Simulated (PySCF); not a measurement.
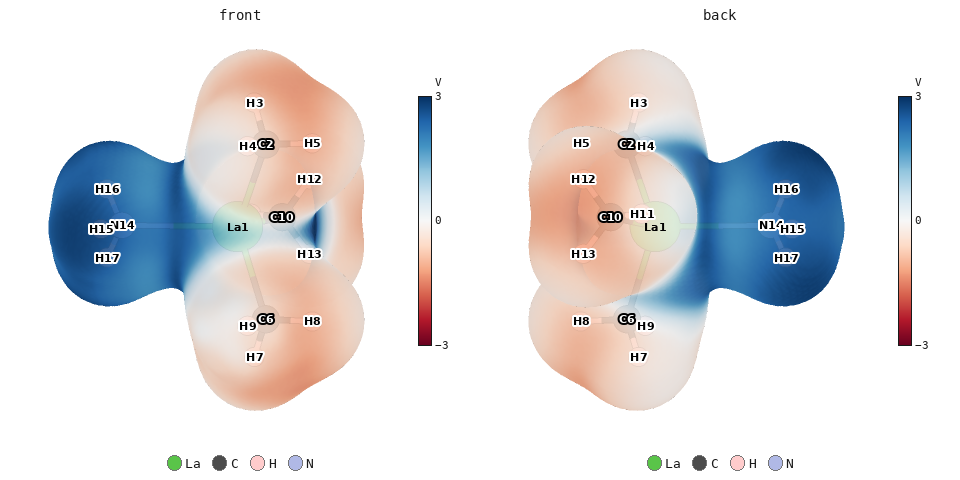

Figure 1: C3H12LaN. The electrostatic potential painted on the density surface at 0.002 e/bohr³, seen from the front and from behind; the colour scale runs from red (negative) to blue (positive).

Core potentials replace the inner electrons of La.

Theory: RKS PBE0, La def2-SVP with ECP46, C def2-SVP, H def2-SVP, N def2-SVP; non-relativistic Hamiltonian with scalar-relativistic core potentials where named; density fitting (PySCF).

Input

```
mol = gto.M(atom='''
La     0.04893    -0.04893     0.04433
C      1.48948     1.45240     1.48990
H      2.16699     2.11275     0.91119
H      0.91059     2.11185     2.16804
H      2.14802     0.84903     2.14768
C     -1.45240    -1.48948     1.48990
H     -2.11275    -2.16699     0.91119
H     -0.84903    -2.14802     2.14768
H     -2.11185    -0.91059     2.16804
C      1.49242    -1.49242    -1.44504
H      1.32572    -1.32572    -2.53002
H      2.57386    -1.31892    -1.27262
H      1.31892    -2.57386    -1.27262
N     -1.54274     1.54274    -1.54528
H     -2.15721     2.15721    -1.00759
H     -1.00624     2.15798    -2.16001
H     -2.15798     1.00624    -2.16001''',
    basis={'La': 'def2-SVP', 'C': 'def2-SVP', 'H': 'def2-SVP', 'N': 'def2-SVP'},
    ecp={'La': 'def2-SVP'},
    charge=0, spin=0)
mf = dft.RKS(mol, xc='PBE0')
mf.grids.atom_grid = (75, 302)  # f atoms: at least (60, 302), unpruned
mf = mf.density_fit()  # La def2-universal-JKFIT, C def2-universal-JKFIT, H def2-universal-JKFIT, N def2-universal-JKFIT
mf.conv_tol = 1e-09; mf.max_cycle = 55
mf.kernel(dm0)
```

Launched as:

```sh
OMP_NUM_THREADS=4 python run.py
```

**Which sites attract a positive test charge, and which a negative one?**

A positive charge is drawn to the negative regions and a negative charge to the positive ones. The most negative region (about −1.3 V) lies over C2, C6 and C10, the most positive (about +2.9 V) over La1, H15, H16 and H17.

**What dipole moment does the calculation give?**

Its dipole moment is 7.96 D.

Timing: the PySCF run behind this (17 atoms in its input) needed 6.7 s of wall time on 4 threads of Arm Neoverse V1. The host was shared, so the time is rough.
